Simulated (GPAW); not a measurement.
# PH₂F: excited-state calculation (part 1 of 2)

System: PH₂F (phosphinous fluoride(8ci,9ci)), SMILES FP.
Method: DELTA-SCF (WC)/dzp, UKS, scalar-relativistic datasets (GPAW 26.7.0).

The geometry comes from this level: GFN2-xTB.

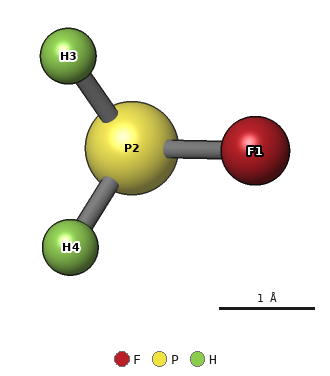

**Figure 1.** The structure (ball-and-stick view, seen at a tilt; atoms are numbered from 1 in the order of the input). Bond lengths as drawn: F–P 1.63 Å and H–P 1.41 Å.

**Input file (mol.py)**
```python
from ase.io import read
from gpaw import GPAW, setup_paths
from gpaw.atom.configurations import parameters
from gpaw.atom.generator import Generator
from gpaw.directmin.tools import excite
from gpaw.mom import prepare_mom_calculation
from gpaw.utilities.adjust_cell import adjust_cell

atoms = read('mol.xyz')
adjust_cell(atoms, 5.0, h=0.16)

for symbol in ['F', 'H', 'P']:
    Generator(symbol, xcname='WC', scalarrel=True, nofiles=True, txt=None).run(**parameters[symbol])
setup_paths.insert(0, '.')

calc = GPAW(mode='lcao',
            basis='dzp',
            h=0.16,
            xc='WC',
            spinpol=True,
            nbands='nao',
            maxiter=100,
            poissonsolver={'name': 'MomentCorrectionPoissonSolver', 'poissonsolver': 'fast', 'moment_corrections': 4},
            symmetry='off',
            occupations={'name': 'fixed-uniform'},
            txt='-')
atoms.calc = calc
e0 = atoms.get_potential_energy()
calc.write('gs.gpw', mode='all')

gaps = {}
for name, spins in [('mixed', (0, 0)), ('triplet', (0, 1))]:
    calc = GPAW('gs.gpw', txt=f'{name}.txt')
    atoms = calc.get_atoms()
    f_sn = excite(calc, 0, 1, spin=spins)
    prepare_mom_calculation(calc, atoms, f_sn)
    gaps[name] = atoms.get_potential_energy() - e0
    print(f'{name:8} {gaps[name]:.3f} eV')
singlet = 2 * gaps['mixed'] - gaps['triplet']
print(f'Spin-purified singlet: {singlet:.3f} eV')
```

**File mol.xyz**
```
4

F      1.160540     0.668850    -0.222660
P     -0.072030    -0.369080    -0.479670
H     -1.053910     0.574260    -0.129560
H     -0.034600    -0.874030     0.831900
```

Run on 1 thread of Intel Xeon @ 2.50GHz (Skylake/Cascade Lake), 12 GiB of memory available, shared host.

Launched with:
```bash
python3 mol.py
```

**The program's output**
```
__  _  _
 | _ |_)|_||  |
 |__||  | ||/\| - 26.7.0

units:  Angstrom and eV
cores:  1
OpenMP: False

Versions:
  Python: 3.12.14
  ASE:    3.29.0
  Numpy:  2.5.5
  Scipy:  1.18.1
  Libxc:  7.0.0

        _gpaw.cpython-312-x86_64-linux-gnu.so

Input parameters:
  mode=LCAO(),
  basis={'default': 'dzp'},
  h=0.16,
  maxiter=100,
  nbands='nao',
  occupations=Occupations(name='fixed-uniform'),
  poissonsolver=PoissonSolver(name='MomentCorrectionPoissonSolver', poissonsolver='fast', moment_corrections=4),
  spinpol=True,
  symmetry=Symmetry(point_group=False, time_reversal=False),
  xc=XC(name='WC')
        .------------------------------.
       /|                              |
      / |                              |
     /  |                              |
    /   |                              |
   /    |                              |
  /     |                              |
 *      |                              |
 |      |                              |
 |      |                              |
 |      |         HH                   |
 |      |           P  F               |
 |      |                              |
 |      |                              |
 |      .------------------------------.
 |     /                              /
 |    /                              /
 |   /                              /
 |  /                              /
 | /                              /
 |/                              /
 *------------------------------*

Atoms  # Å, Bohr magnetons
|   | symbol |        x |        y |        z |    initial magnetic moments |
|---|--------|----------|----------|----------|-----------------------------|
| 0 |      F | 7.507225 | 6.851440 | 5.361225 | ( 0.0000,  0.0000,  0.0000) |
| 1 |      P | 6.274655 | 5.813510 | 5.104215 | ( 0.0000,  0.0000,  0.0000) |
| 2 |      H | 5.292775 | 6.756850 | 5.454325 | ( 0.0000,  0.0000,  0.0000) |
| 3 |      H | 6.312085 | 5.308560 | 6.415785 | ( 0.0000,  0.0000,  0.0000) |

Unit cell  # Å
| periodic |         x |         y |         z |   lengths |    angles |
|----------|-----------|-----------|-----------|-----------|-----------|
|       no | 12.800000 |  0.000000 |  0.000000 | 12.800000 | 90.000000 |
|       no |  0.000000 | 12.160000 |  0.000000 | 12.160000 | 90.000000 |
|       no |  0.000000 |  0.000000 | 11.520000 | 11.520000 | 90.000000 |

Number of symmetries: 1
Symmetry operations  # r_c * U_cc + t_c -> r_c
|   | kind |            matrix            |
|---|------|------------------------------|
| 0 |  E   |  1, 0, 0,  0, 1, 0,  0, 0, 1 |

BZ-sampling:
  Number of BZ points: 1
  Number of IBZ points: 1

  Monkhorst-Pack size: [1, 1, 1]
  Monkhorst-Pack shift: [0, 0, 0]

K-points  # in reciprocal-cell coordinates
|   |                                coordinates |     weight |
|---|--------------------------------------------|------------|
| 0 | (  0.00000000,   0.00000000,   0.00000000) | 1.00000000 |

basis functions: 36
Spin-components: 2 (collinear spins)
Bands:           36
Projectors:      16
Spin-degeneracy: 1
Datatype:        <class 'float'>

  Storage: CPU
  Wave functions: 20_736 bytes (20_736 per core)

Parallelization:
  kpt:    1
  domain: 1
  band:   1

Density:
  Valence electrons: 14.0
  Components: 2
  Grid points: [80 76 72]
  Charge: 0.0  # |e|

Potential:
  Grid points: [80 76 72]

species:
  F:
    name:    Fluorine
    Z:       9.0
    valence: 7
    core:    2
    charge:  0.0  # [|e|]
    file:    F.WC
    compensation charges:
      type: gauss
      rc: 0.20  # [Å]
      lmax: 2
    cutoffs:
      filter: 1.14  # [Å]
      core: 0.74  # [Å]
    projectors
    | kind |    occ | energy [eV] | rcut [Å] |
    |------|--------|-------------|----------|
    |   2s |  2.000 |     -29.742 |    0.635 |
    |   2p |  5.000 |     -11.086 |    0.635 |
    |    s |        |      -2.530 |    0.635 |
    |    p |        |      16.125 |    0.635 |
    |    d |        |       0.000 |    0.635 |

    LCAO basis set for F:
      Name: dzp
      File: F.dzp.basis.gz
      Number of radial functions: 5
      Number of spherical harmonics: 13
        l=0, rc=3.8594 Bohr: 2s-sz confined orbital
        l=1, rc=4.8750 Bohr: 2p-sz confined orbital
        l=0, rc=2.0156 Bohr: 2s-dz split-valence wave
        l=1, rc=2.6094 Bohr: 2p-dz split-valence wave
        l=2, rc=4.8750 Bohr: d-type Gaussian polarization
      Number of RI-basis functions 0

  P:
    name:    Phosphorus
    Z:       15.0
    valence: 5
    core:    10
    charge:  0.0  # [|e|]
    file:    P.WC
    compensation charges:
      type: gauss
      rc: 0.30  # [Å]
      lmax: 2
    cutoffs:
      filter: 1.69  # [Å]
      core: 1.81  # [Å]
    projectors
    | kind |    occ | energy [eV] | rcut [Å] |
    |------|--------|-------------|----------|
    |   3s |  2.000 |     -13.926 |    0.953 |
    |   3p |  3.000 |      -5.478 |    0.953 |
    |    s |        |      13.285 |    0.953 |
    |    p |        |      21.734 |    0.953 |
    |    d |        |       0.000 |    0.953 |

    LCAO basis set for P:
      Name: dzp
      File: P.dzp.basis.gz
      Number of radial functions: 5
      Number of spherical harmonics: 13
        l=0, rc=6.0938 Bohr: 3s-sz confined orbital
        l=1, rc=7.7031 Bohr: 3p-sz confined orbital
        l=0, rc=3.4375 Bohr: 3s-dz split-valence wave
        l=1, rc=4.4688 Bohr: 3p-dz split-valence wave
        l=2, rc=7.7031 Bohr: d-type Gaussian polarization
      Number of RI-basis functions 0

  H:
    name:    Hydrogen
    Z:       1.0
    valence: 1
    core:    0
    charge:  0.0  # [|e|]
    file:    H.WC
    compensation charges:
      type: gauss
      rc: 0.15  # [Å]
      lmax: 2
    cutoffs:
      filter: 0.85  # [Å]
      core: 0.53  # [Å]
    projectors
    | kind |    occ | energy [eV] | rcut [Å] |
    |------|--------|-------------|----------|
    |   1s |  1.000 |      -6.369 |    0.476 |
    |    s |        |      20.842 |    0.476 |
    |    p |        |       0.000 |    0.476 |

    LCAO basis set for H:
      Name: dzp
      File: H.dzp.basis.gz
      Number of radial functions: 3
      Number of spherical harmonics: 5
        l=0, rc=6.4219 Bohr: 1s-sz confined orbital
        l=0, rc=3.6094 Bohr: 1s-dz split-valence wave
        l=1, rc=6.4219 Bohr: p-type Gaussian polarization
      Number of RI-basis functions 0

Reference energy: -12031.009824  # eV

eigensolver:
  <gpaw.new.lcao.eigensolver.LCAOEigensolver object at 0x7e59939ee1b0>
density mixing:
  MSR1-Mixer
  Pratt-step length: 0.05
  Maximum mixing coefficient: 0.75
  Old densities: 10
  SVD Regularization: 0.005
  Good broyden scale: 1.0
  Trust region scale: 1.0
  Backstep threshold: 4.0
  History deletion threshold: 6.0
  Fourier metric: weight=20.0, sigma=0.015

occupation numbers:
  Fixed-uniform occupations:
  [[1. 1. 1. 1. 1. 1. 1. 0. 0. 0. 0. 0. 0. 0. 0. 0. 0. 0. 0. 0. 0. 0. 0. 0.
    0. 0. 0. 0. 0. 0. 0. 0. 0. 0. 0. 0.]
   [1. 1. 1. 1. 1. 1. 1. 0. 0. 0. 0. 0. 0. 0. 0. 0. 0. 0. 0. 0. 0. 0. 0. 0.
    0. 0. 0. 0. 0. 0. 0. 0. 0. 0. 0. 0.]]

FastPoissonSolver using
    Stencil: 6*3+1=19 point O(h^6) finite-difference Laplacian
    FFT axes: []
    FST axes: [np.int64(2), np.int64(1), np.int64(0)]

    1 moment corrections:
      [center] range(0, 4)
xc functional:
  name: WC with 2 nearest neighbor stencil
interpolation: tri-quintic # 5. degree polynomial

        .------------------------------.
       /|                              |
      / |                              |
     /  |                              |
    /   |                              |
   /    |                              |
  /     |                              |
 *      |                              |
 |      |                              |
 |      |                              |
 |      |         HH                   |
 |      |           P  F               |
 |      |                              |
 |      |                              |
 |      .------------------------------.
 |     /                              /
 |    /                              /
 |   /                              /
 |  /                              /
 | /                              /
 |/                              /
 *------------------------------*

Atoms  # Å, Bohr magnetons
|   | symbol |        x |        y |        z |    initial magnetic moments |
|---|--------|----------|----------|----------|-----------------------------|
| 0 |      F | 7.507225 | 6.851440 | 5.361225 | ( 0.0000,  0.0000,  0.0000) |
| 1 |      P | 6.274655 | 5.813510 | 5.104215 | ( 0.0000,  0.0000,  0.0000) |
| 2 |      H | 5.292775 | 6.756850 | 5.454325 | ( 0.0000,  0.0000,  0.0000) |
| 3 |      H | 6.312085 | 5.308560 | 6.415785 | ( 0.0000,  0.0000,  0.0000) |

Unit cell  # Å
| periodic |         x |         y |         z |   lengths |    angles |
|----------|-----------|-----------|-----------|-----------|-----------|
|       no | 12.800000 |  0.000000 |  0.000000 | 12.800000 | 90.000000 |
|       no |  0.000000 | 12.160000 |  0.000000 | 12.160000 | 90.000000 |
|       no |  0.000000 |  0.000000 | 11.520000 | 11.520000 | 90.000000 |

Number of symmetries: 1
Symmetry operations  # r_c * U_cc + t_c -> r_c
|   | kind |            matrix            |
|---|------|------------------------------|
| 0 |  E   |  1, 0, 0,  0, 1, 0,  0, 0, 1 |

BZ-sampling:
  Number of BZ points: 1
  Number of IBZ points: 1

  Monkhorst-Pack size: [1, 1, 1]
  Monkhorst-Pack shift: [0, 0, 0]

K-points  # in reciprocal-cell coordinates
|   |                                coordinates |     weight |
|---|--------------------------------------------|------------|
| 0 | (  0.00000000,   0.00000000,   0.00000000) | 1.00000000 |

basis functions: 36
Spin-components: 2 (collinear spins)
Bands:           36
Projectors:      16
Spin-degeneracy: 1
Datatype:        <class 'float'>
```

The GPAW run behind this (4 atoms in its input) took 3.1 min of wall time on one thread of Intel Xeon Platinum 8259CL (Skylake/Cascade Lake). The machine was shared, so the time is rough.
